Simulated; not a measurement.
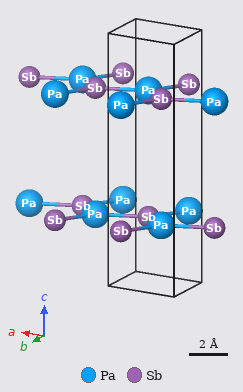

This is the input geometry for a relaxation of a crystal of PaSb (built on the hBN type) (coarse preliminary run). Style: ball-and-stick. Shown: the cell of the calculation, repeated 2 × 1 × 1 with one cell outlined, from a free direction.

Case: volume 77.278 Å^3/atom.

These are results of DFT PBEsol, scalar-relativistic, plane waves, PAW, not measurements.

Input file:
```yaml
crystal:
  lattice:
    - [5.119434177, 0.0, 0.0]
    - [-2.5597170885, 4.4335600503, 0.0]
    - [0.0, 0.0, 13.6188942206]
  atoms:
    - { symbol: Pa, position: [0.3333333333, 0.6666666667, 0.25], spin: 1.6 }
    - { symbol: Pa, position: [0.6666666667, 0.3333333333, 0.75], spin: 1.6 }
    - { symbol: Sb, position: [0.3333333333, 0.6666666667, 0.75] }
    - { symbol: Sb, position: [0.6666666667, 0.3333333333, 0.25] }
basis:
  ecutwfc: 420
  ecutrho_ratio: 4
kpoints:
  mp_grid: { grid: [4, 4, 2] }
hamiltonian:
  xc: pbesol
scf:
  occupations: { method: gaussian, width: 0.05 }
output:
  forces: true
  stress: true
  eigenvalues: true
  populations: true
magnetization:
  spin_polarized: true
relax:
  f_tol: 0.01
  max_steps: 40
  cell: { stress_tol: 0.1, fix: [volume] }
```

### Predict the outcome.

The atoms keep their places relative to the cell (all moves are under 0.005 Å). The drawn cell changes at constant volume: a = b 5.119 → 5.149 Å (+0.6 %), c 13.619 → 13.465 Å (−1.1 %). Near-neighbour distances that change, for instance: Pa1–Sb4 2.956 → 2.973 Å. The space group stays P6_3/mmc (No. 194). Over 1 accepted move (2 points after the start) the energy falls by 7.7 meV per cell of the calculation. All forces vanish by symmetry, so only the cell relaxes. The pressure goes from 0.02 to −0.34 GPa. The SCF was repeated once at an unchanged geometry on a basis and grid sized afresh for the cell, which shifted the energy by less than 0.05 meV per cell of the calculation at most. The run took of the order of 70 core-seconds on a shared host.

The structure at the end:

```
Pa Sb
1.0
     5.14868    0.00000    0.00000
    -2.57434    4.45889    0.00000
     0.00000    0.00000   13.46460
Pa Sb
2 2
Direct
  0.33333 0.66667 0.25000
  0.66667 0.33333 0.75000
  0.33333 0.66667 0.75000
  0.66667 0.33333 0.25000
```

The end point in the same view:

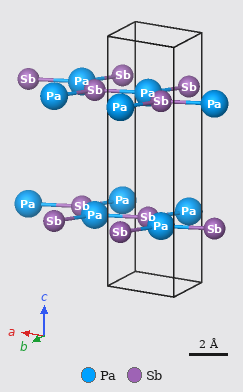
